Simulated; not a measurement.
Geometry relaxation, with input and output: C₃H₇As

C₃H₇As, computed with RHF/def2-mTZVP.

It belongs to a series of runs on one base structure; here: end point A relaxed. Figures and captions count atoms from 1; the log counts them from 0 in places.

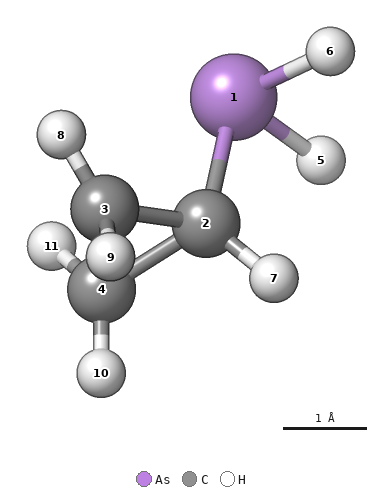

Figure 1. The starting structure (ball-and-stick view, seen at a tilt; atoms are numbered from 1 in the order of the input). Bond lengths as drawn: As–C 1.91 Å, As–H 1.59 to 1.60 Å, C–C 1.51 to 1.54 Å and C–H 1.04 to 1.17 Å.

### The input
```yaml
crystal:
  periodic: [false, false, false]
  atoms:
    - { symbol: As, position_ang: [-1.5491, 0.9393, -0.3951] }
    - { symbol: C, position_ang: [0.226, 0.3777, 0.0357] }
    - { symbol: C, position_ang: [0.2399, -0.8827, 0.8606] }
    - { symbol: C, position_ang: [0.6873, -0.9296, -0.6089] }
    - { symbol: H, position_ang: [-1.0624, 1.9789, -1.5001] }
    - { symbol: H, position_ang: [-1.5711, 2.0853, 0.717] }
    - { symbol: H, position_ang: [1.0918, 1.0955, 0.2057] }
    - { symbol: H, position_ang: [-0.6752, -1.3098, 1.1221] }
    - { symbol: H, position_ang: [1.1585, -0.9452, 1.5869] }
    - { symbol: H, position_ang: [1.7001, -1.0503, -0.7922] }
    - { symbol: H, position_ang: [-0.1804, -1.416, -1.2111] }
basis:
  gaussian: { orbitals: def2-mTZVP }
hamiltonian:
  xc: hf
relax:
  f_tol: 0.02
  max_steps: 50
```

Machine: 2 threads of Arm Neoverse V1, 24 GiB of memory available, shared host.

Launch command:
```bash
dft run input.yaml --threads 2 --pin off --max-ram 3072MiB --backend cpu --events-out ev --progress --plain --runs-dir out
```

### Output
```
The last accepted step is kept in [file] (removed where the run ends without a failure and the disk answers)
Engine: dft, aarch64-unknown-linux-gnu
Functional definition: HF
  exchange = exact_x
  correlation = 0
1217 factors; integrals over basis functions are off by at most 5.9e-4 eV
mean field evaluation 1: about -63992.8676 eV, gradient 3.2e1 eV
mean field evaluation 2: about -63993.1351 eV, gradient 3.2e1 eV
mean field evaluation 4: about -63996.1867 eV, gradient 3.8e0 eV
mean field evaluation 8: about -63996.2403 eV, gradient 2.2e-1 eV
mean field -63996.24053709 eV, -2351.8184615282 hartree, gradient 1.9e-5 eV, S^2 0.000000; 0 other end points of the search recorded, 0 dependent functions left out
the calculation of the forces begins
reference -63996.24053709 eV, -2351.8184615282 hartree; 29, 29 occupied and 85, 85 virtual orbitals, 1217 factors
relax step   1: F+E_penalty+E_count = -63996.24053709 eV  Δ(F+E_penalty+E_count) = +0.000e0 eV  max|allowed force component| = 5.295e0 eV/Å  Δτ_max = 0.0000 Å  (34 SCF iters, accepted)
these checks for a lower state are left out or cut short: starts, cluster_reference, orbital_swaps, neighbouring_geometries, increment
1217 factors; integrals over basis functions are off by at most 5.2e-4 eV
mean field evaluation 16: about -63996.9517 eV, gradient 2.8e-3 eV
mean field -63996.95167255 eV, -2351.8445952744 hartree, gradient 5.5e-5 eV, S^2 0.000000; 0 other end points of the search recorded, 0 dependent functions left out
the calculation of the forces begins
reference -63996.95167255 eV, -2351.8445952744 hartree; 29, 29 occupied and 85, 85 virtual orbitals, 1217 factors
relax step   2: F+E_penalty+E_count = -63996.95167255 eV  Δ(F+E_penalty+E_count) = -7.111e-1 eV  max|allowed force component| = 1.197e0 eV/Å  Δτ_max = 0.1945 Å  (30 SCF iters, accepted)
these checks for a lower state are left out or cut short: starts, cluster_reference, orbital_swaps, neighbouring_geometries, increment
1217 factors; integrals over basis functions are off by at most 4.8e-4 eV
mean field -63997.09519403 eV, -2351.8498695915 hartree, gradient 5.7e-5 eV, S^2 0.000000; 0 other end points of the search recorded, 0 dependent functions left out
the calculation of the forces begins
reference -63997.09519403 eV, -2351.8498695915 hartree; 29, 29 occupied and 85, 85 virtual orbitals, 1217 factors
relax step   3: F+E_penalty+E_count = -63997.09519403 eV  Δ(F+E_penalty+E_count) = -1.435e-1 eV  max|allowed force component| = 5.913e-1 eV/Å  Δτ_max = 0.1149 Å  (31 SCF iters, accepted)
these checks for a lower state are left out or cut short: starts, cluster_reference, orbital_swaps, neighbouring_geometries, increment
1217 factors; integrals over basis functions are off by at most 4.8e-4 eV
mean field evaluation 32: about -63997.1054 eV, gradient 1.1e-5 eV
mean field -63997.10540525 eV, -2351.8502448470 hartree, gradient 5.5e-5 eV, S^2 0.000000; 0 other end points of the search recorded, 0 dependent functions left out
the calculation of the forces begins
reference -63997.10540525 eV, -2351.8502448470 hartree; 29, 29 occupied and 85, 85 virtual orbitals, 1217 factors
relax step   4: F+E_penalty+E_count = -63997.10540525 eV  Δ(F+E_penalty+E_count) = -1.021e-2 eV  max|allowed force component| = 2.110e-1 eV/Å  Δτ_max = 0.0252 Å  (34 SCF iters, accepted)
these checks for a lower state are left out or cut short: starts, cluster_reference, orbital_swaps, neighbouring_geometries, increment
1217 factors; integrals over basis functions are off by at most 4.9e-4 eV
mean field -63997.10749806 eV, -2351.8503217564 hartree, gradient 5.4e-5 eV, S^2 0.000000; 0 other end points of the search recorded, 0 dependent functions left out
the calculation of the forces begins
reference -63997.10749806 eV, -2351.8503217564 hartree; 29, 29 occupied and 85, 85 virtual orbitals, 1217 factors
relax step   5: F+E_penalty+E_count = -63997.10749806 eV  Δ(F+E_penalty+E_count) = -2.093e-3 eV  max|allowed force component| = 6.294e-2 eV/Å  Δτ_max = 0.0255 Å  (34 SCF iters, accepted)
these checks for a lower state are left out or cut short: starts, cluster_reference, orbital_swaps, neighbouring_geometries, increment
1217 factors; integrals over basis functions are off by at most 4.9e-4 eV
mean field -63997.10784201 eV, -2351.8503343961 hartree, gradient 8.5e-6 eV, S^2 0.000000; 0 other end points of the search recorded, 0 dependent functions left out
the calculation of the forces begins
reference -63997.10784201 eV, -2351.8503343961 hartree; 29, 29 occupied and 85, 85 virtual orbitals, 1217 factors
relax step   6: F+E_penalty+E_count = -63997.10784201 eV  Δ(F+E_penalty+E_count) = -3.439e-4 eV  max|allowed force component| = 2.298e-2 eV/Å  Δτ_max = 0.0111 Å  (26 SCF iters, accepted)
these checks for a lower state are left out or cut short: starts, cluster_reference, orbital_swaps, neighbouring_geometries, increment
1217 factors; integrals over basis functions are off by at most 4.9e-4 eV
mean field -63997.10787282 eV, -2351.8503355285 hartree, gradient 1.7e-5 eV, S^2 0.000000; 0 other end points of the search recorded, 0 dependent functions left out
the calculation of the forces begins
reference -63997.10787282 eV, -2351.8503355285 hartree; 29, 29 occupied and 85, 85 virtual orbitals, 1217 factors
relax step   7: F+E_penalty+E_count = -63997.10787282 eV  Δ(F+E_penalty+E_count) = -3.081e-5 eV  max|allowed force component| = 2.838e-3 eV/Å  Δτ_max = 0.0030 Å  (24 SCF iters, accepted)
1217 factors; integrals over basis functions are off by at most 4.9e-4 eV
mean field evaluation 64: about -63997.1079 eV, gradient 1.9e-3 eV
```

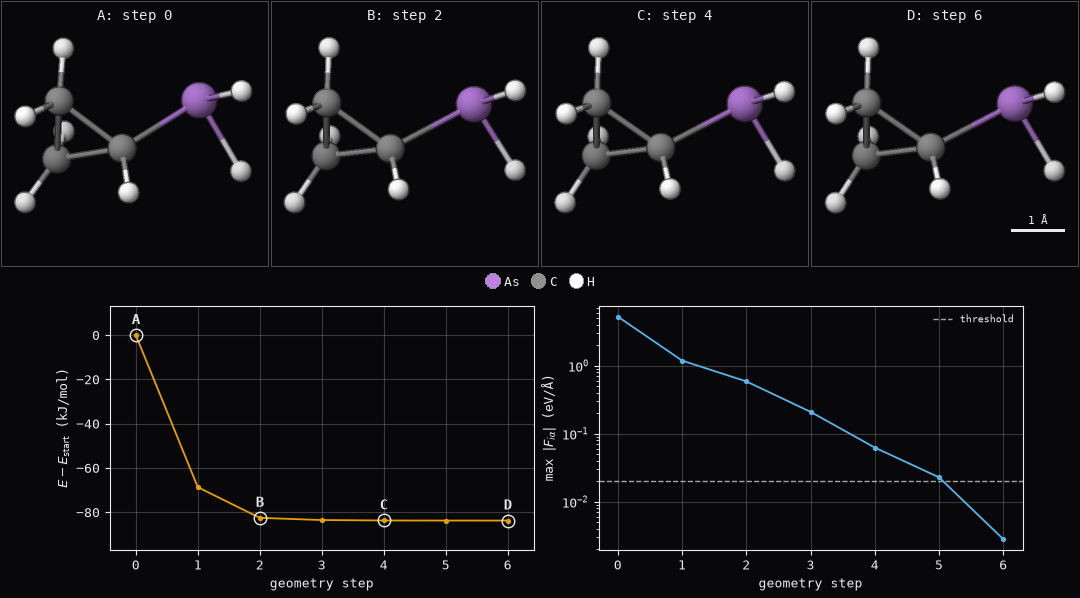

Figure 2. Frames of the relaxation (ball-and-stick view, seen at a tilt) above the curves, on which the letters mark them (the first geometry is step 0 here and step 1 in the log).

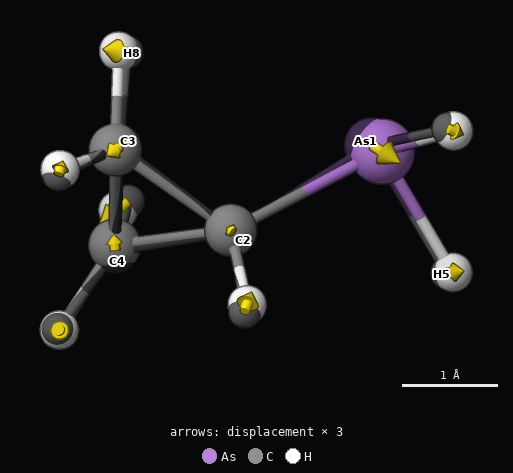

Figure 3. Start (faint) and end (solid) with the displacements as yellow arrows, magnified 3 times (ball-and-stick view, seen at a tilt). The two geometries are laid on each other by the best rigid fit. The energy falls by 83.7 kJ/mol in 6 geometry steps. The largest force component goes from 5.3 to 0.0028 eV/Å. H11 moves most after the best rigid fit: 0.15 Å. By element the largest moves are H 0.15 Å, As 0.13 Å, C 0.07 Å. Distances before and after: C3–H9 1.173 → 1.074 Å, C4–H11 1.163 → 1.074 Å, As1–H6 1.597 → 1.515 Å, As1–H5 1.593 → 1.515 Å. Among the angles that change: H10–C4–H11 126.1° → 114.1°, C3–C4–H11 106.9° → 117.9°, C2–C4–H11 110.5° → 118.5°. (Atoms are counted from 1 in the order of the input.)

```
mean field -63997.10787282 eV, -2351.8503355285 hartree, gradient 1.7e-5 eV, S^2 0.000000; 1 other end points of the search recorded, 0 dependent functions left out
the calculation of the forces begins
reference -63997.10787282 eV, -2351.8503355285 hartree; 29, 29 occupied and 85, 85 virtual orbitals, 1217 factors
Total energy: -63997.10787282 eV, -2351.8503355285 hartree
Atom 0 at    -1.535842     1.069788    -0.404588 Å, force    -0.001467     0.000079    -0.000681 eV/Å
Atom 1 at     0.217920     0.345081     0.036304 Å, force     0.001521    -0.001083    -0.001591 eV/Å
Atom 2 at     0.303388    -0.897672     0.875783 Å, force    -0.001197     0.001446     0.000165 eV/Å
Atom 3 at     0.642179    -0.959929    -0.574902 Å, force    -0.002838    -0.000796     0.000261 eV/Å
Atom 4 at    -1.090771     2.039711    -1.479583 Å, force    -0.000288    -0.000123     0.000022 eV/Å
Atom 5 at    -1.594955     2.130888     0.674757 Å, force     0.000294     0.000123     0.000183 eV/Å
Atom 6 at     0.999456     1.065114     0.187776 Å, force     0.001312     0.000965     0.001059 eV/Å
Atom 7 at    -0.610089    -1.361457     1.199369 Å, force     0.000717    -0.000586    -0.000419 eV/Å
Atom 8 at     1.103153    -0.958710     1.589583 Å, force     0.000346    -0.000810     0.001539 eV/Å
Atom 9 at     1.673794    -1.063902    -0.853916 Å, force     0.000438     0.000474    -0.001120 eV/Å
Atom 10 at    -0.042833    -1.465812    -1.229983 Å, force     0.001161     0.000311     0.000582 eV/Å
Dipole moment:     0.223217    -0.021757     0.053155 e Å
```

### Trajectory as extended XYZ (Å, eV, eV/Å), 7 frames, from step=1 to step=7
```
11
Properties=species:S:1:pos:R:3:forces:R:3 step=1 energy=-63996.24054
As   -1.5491    0.9393   -0.3951    0.5380   2.9053  -0.2071
C     0.2260    0.3777    0.0357    2.2969  -0.4079   0.2025
C     0.2399   -0.8827    0.8606    4.8711   0.9590   0.2639
C     0.6873   -0.9296   -0.6089   -5.2945  -0.2311   0.9929
H    -1.0624    1.9789   -1.5001   -0.7317  -0.7962   0.6999
H    -1.5711    2.0853    0.7170   -0.2862  -0.9583  -0.8847
H     1.0918    1.0955    0.2057   -1.9108  -0.9214  -0.1386
H    -0.6752   -1.3098    1.1221   -0.7956  -0.6999   0.5844
H     1.1585   -0.9452    1.5869   -2.6478  -0.1171  -1.2392
H     1.7001   -1.0503   -0.7922    1.2018  -0.4677  -0.7604
H    -0.1804   -1.4160   -1.2111    2.7588   0.7355   0.4864
11
Properties=species:S:1:pos:R:3:forces:R:3 step=2 energy=-63996.95167
As   -1.4730    1.1153   -0.4278   -0.9232  -0.4961   0.0815
C     0.2436    0.3310    0.0628    0.8016   0.5476  -0.0701
C     0.3184   -0.9225    0.8966    0.5917   0.2177  -0.6509
C     0.6527   -0.9802   -0.5870   -1.1966   0.3924   0.7644
H    -1.1819    2.0853   -1.5663    0.4630  -0.0900   0.3707
H    -1.6733    2.1548    0.6651    0.3326  -0.0350  -0.1907
H     1.0396    1.0475    0.2574   -0.2692  -0.4207  -0.1980
H    -0.5880   -1.3861    1.2140   -0.2036  -0.1250   0.1526
H     1.1493   -0.9764    1.6067   -0.6159  -0.0305  -0.4627
H     1.6770   -1.0956   -0.8517    0.2288  -0.1051  -0.2831
H    -0.0991   -1.4300   -1.2492    0.7909   0.1448   0.4862
11
Properties=species:S:1:pos:R:3:forces:R:3 step=3 energy=-63997.09519
As   -1.5168    1.0644   -0.4036   -0.0621  -0.0661  -0.1303
C     0.2449    0.3518    0.0374   -0.1684  -0.2137   0.0049
C     0.3037   -0.8928    0.8800    0.0019   0.0016  -0.5205
C     0.6461   -0.9658   -0.5837   -0.0921   0.3376   0.5913
H    -1.1110    2.0463   -1.4847    0.0470  -0.0152   0.0404
H    -1.6368    2.1228    0.6688    0.0983   0.0289   0.0618
H     1.0332    1.0584    0.2055    0.0304   0.0540  -0.0513
H    -0.6140   -1.3524    1.2002    0.0265   0.0582   0.0110
H     1.1032   -0.9558    1.5866    0.1189  -0.0730   0.1311
H     1.6772   -1.0895   -0.8570   -0.0487  -0.0289  -0.0523
H    -0.0642   -1.4442   -1.2287    0.0483  -0.0833  -0.0860
11
Properties=species:S:1:pos:R:3:forces:R:3 step=4 energy=-63997.10541
As   -1.5266    1.0595   -0.4106   -0.0073   0.0574   0.0142
C     0.2314    0.3517    0.0407   -0.0696  -0.1416  -0.0419
C     0.3037   -0.8947    0.8778    0.0057   0.0105  -0.1610
C     0.6416   -0.9579   -0.5766   -0.0067   0.1024   0.2110
H    -1.0979    2.0423   -1.4810    0.0221  -0.0179   0.0001
H    -1.6119    2.1187    0.6682    0.0004   0.0023   0.0157
H     1.0169    1.0649    0.1958    0.0093   0.0467  -0.0055
H    -0.6130   -1.3530    1.2014    0.0206   0.0166   0.0058
H     1.1069   -0.9653    1.5839    0.0341  -0.0083   0.0724
H     1.6723   -1.0746   -0.8543   -0.0219  -0.0160  -0.0274
H    -0.0578   -1.4486   -1.2245    0.0132  -0.0520  -0.0834
11
Properties=species:S:1:pos:R:3:forces:R:3 step=5 energy=-63997.10750
As   -1.5328    1.0697   -0.4067   -0.0629   0.0077  -0.0288
C     0.2193    0.3444    0.0319    0.0459   0.0121   0.0135
C     0.3028   -0.8956    0.8754    0.0118  -0.0040  -0.0033
C     0.6441   -0.9628   -0.5749   -0.0280  -0.0004   0.0064
H    -1.0927    2.0497   -1.4751    0.0089  -0.0123   0.0062
H    -1.6003    2.1248    0.6785    0.0167  -0.0114   0.0015
H     0.9986    1.0665    0.1824    0.0275  -0.0030   0.0097
H    -0.6105   -1.3572    1.2016   -0.0149  -0.0058  -0.0093
H     1.1019   -0.9560    1.5899    0.0047   0.0057  -0.0023
H     1.6759   -1.0740   -0.8512   -0.0012   0.0289   0.0022
H    -0.0408   -1.4664   -1.2312   -0.0083  -0.0175   0.0044
11
Properties=species:S:1:pos:R:3:forces:R:3 step=6 energy=-63997.10784
As   -1.5354    1.0698   -0.4057    0.0007  -0.0070   0.0014
C     0.2184    0.3446    0.0351   -0.0230  -0.0005  -0.0028
C     0.3030   -0.8975    0.8757    0.0051   0.0099   0.0065
C     0.6420   -0.9612   -0.5748    0.0097   0.0117  -0.0029
H    -1.0902    2.0422   -1.4781    0.0013   0.0024  -0.0032
H    -1.5951    2.1282    0.6760   -0.0009   0.0038   0.0025
H     0.9996    1.0649    0.1863    0.0056  -0.0017   0.0004
H    -0.6107   -1.3606    1.2000    0.0043   0.0005  -0.0031
H     1.1026   -0.9565    1.5899   -0.0021  -0.0088  -0.0003
H     1.6739   -1.0633   -0.8536   -0.0037  -0.0115  -0.0006
H    -0.0427   -1.4674   -1.2300    0.0029   0.0011   0.0021
11
Properties=species:S:1:pos:R:3:forces:R:3 step=7 energy=-63997.10787
As   -1.5358    1.0698   -0.4046   -0.0015   0.0001  -0.0007
C     0.2179    0.3451    0.0363    0.0015  -0.0011  -0.0016
C     0.3034   -0.8977    0.8758   -0.0012   0.0014   0.0002
C     0.6422   -0.9599   -0.5749   -0.0028  -0.0008   0.0003
H    -1.0908    2.0397   -1.4796   -0.0003  -0.0001   0.0000
H    -1.5950    2.1309    0.6748    0.0003   0.0001   0.0002
H     0.9995    1.0651    0.1878    0.0013   0.0010   0.0011
H    -0.6101   -1.3615    1.1994    0.0007  -0.0006  -0.0004
H     1.1032   -0.9587    1.5896    0.0003  -0.0008   0.0015
H     1.6738   -1.0639   -0.8539    0.0004   0.0005  -0.0011
H    -0.0428   -1.4658   -1.2300    0.0012   0.0003   0.0006
```

### Summary

| quantity | value |
| --- | --- |
| outcome | converged |
| total energy | −63997.1079 eV |
| mean-field energy | −63997.1079 eV |
| largest force (length of the vector) at the end | 0.003 eV/Å |
| wall time | 15 s (CPU time 29 s) |
| peak memory | 0.25 GiB |
